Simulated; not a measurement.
AlH₄NO

```json
{"atom": "Al", "x (Å)": "0.0754", "y (Å)": "-0.2160", "z (Å)": "0.0758"}
{"atom": "H", "x (Å)": "0.5796", "y (Å)": "-0.6117", "z (Å)": "1.4875"}
{"atom": "O", "x (Å)": "1.7488", "y (Å)": "-0.0686", "z (Å)": "-0.3883"}
{"atom": "H", "x (Å)": "2.2504", "y (Å)": "-0.2760", "z (Å)": "0.4177"}
{"atom": "N", "x (Å)": "-1.4338", "y (Å)": "0.0298", "z (Å)": "-0.8296"}
{"atom": "H", "x (Å)": "-2.3595", "y (Å)": "-0.1768", "z (Å)": "-0.4574"}
{"atom": "H", "x (Å)": "-1.5004", "y (Å)": "0.3672", "z (Å)": "-1.7881"}
```

Not at a stationary point (largest force 1.8 eV/Å).

Theory: RKS PBE/6-31G* in the program.

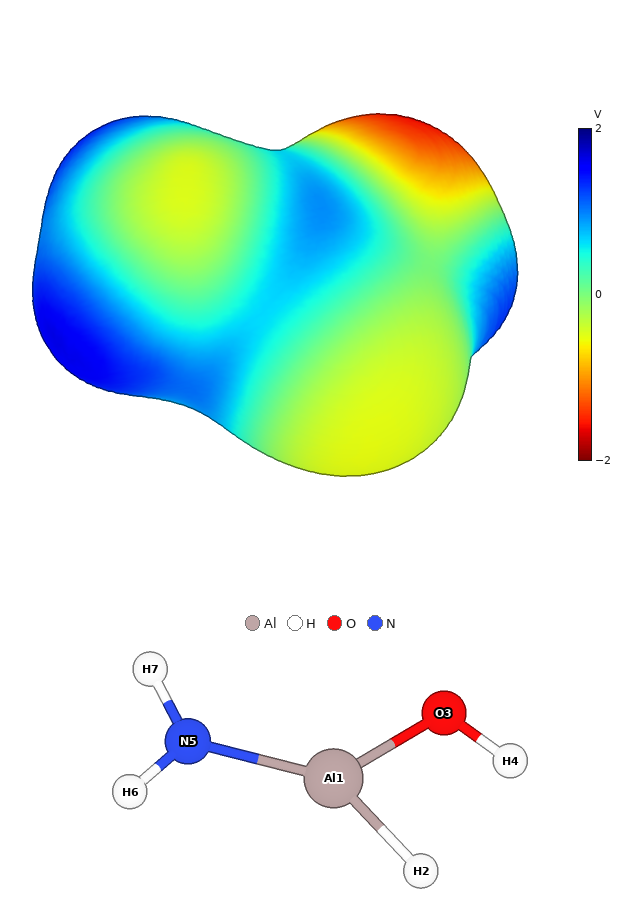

Figure 1. The molecular electrostatic potential painted on the density surface at 0.001 e/bohr³, seen at a tilt; the colour scale runs from red (negative) to blue (positive). The bare structure is drawn below in the same view.

### Where is the surface potential most negative and most positive?

The most negative region (about −1.8 V) lies over O3, the most positive (about +1.6 V) over H6. O3 is a likely acceptor of a hydrogen bond.

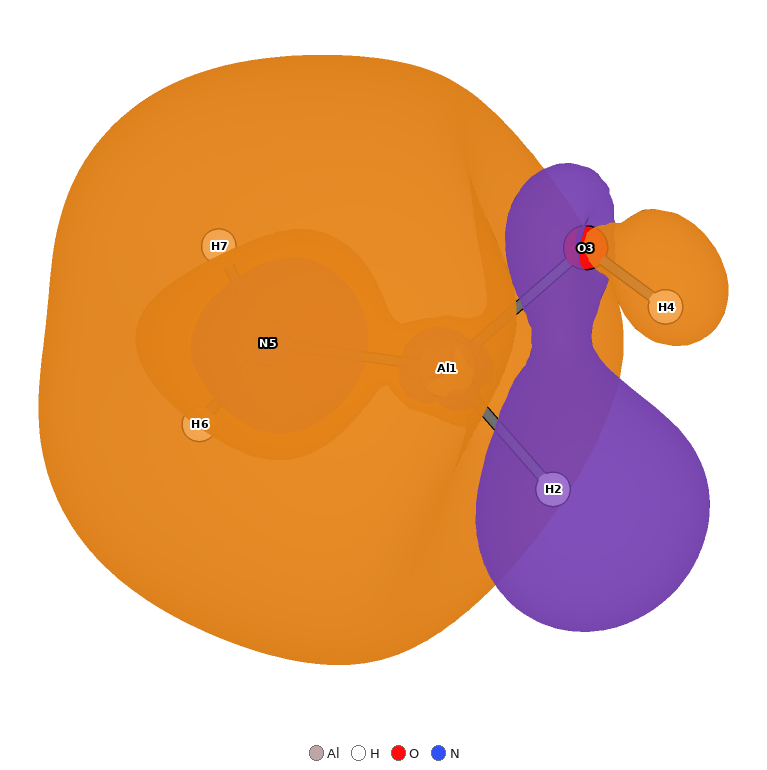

Figure 2. The LUMO at ±0.05 Å⁻³ᐟ² (orange and purple are the two phases), seen at a tilt.

### What is the character of this orbital?

It lies mainly on Al1 (about 50 %), N5 (about 20 %), H2 (about 10 %), H6 (about 10 %) and H7 (about 10 %). Its energy is −0.71 eV.

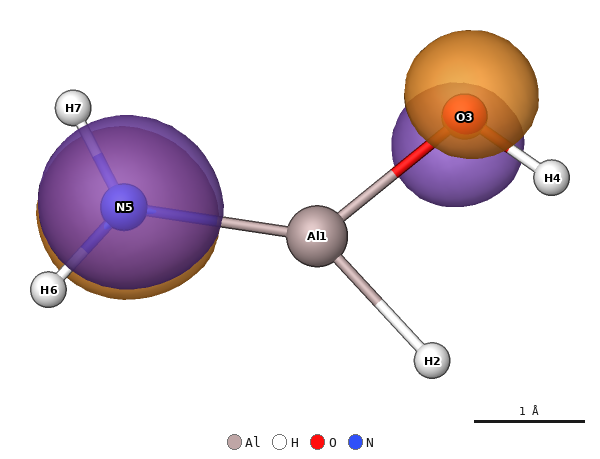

Figure 3. One frontier orbital at ±0.2 Å⁻³ᐟ² (orange and purple are the two phases), seen at a tilt.

### Which orbital is it: HOMO or LUMO?

The HOMO, at −5.91 eV. It lies mainly on N5 (about 55 %) and O3 (about 25 %); largely a combination of lone pairs on N5 and O3.

Time and hardware: the PBE/6-31G* relaxation behind this (7 atoms in its input) took 16 s on one thread of Arm Neoverse V1, with a peak memory of 0.12 GiB. The command was `dft run input.yaml --threads 1 --pin off --max-ram 2048MiB --backend cpu --events-out ev --progress --plain --runs-dir out`. The host was shared, so the time is rough. The program was a development build.
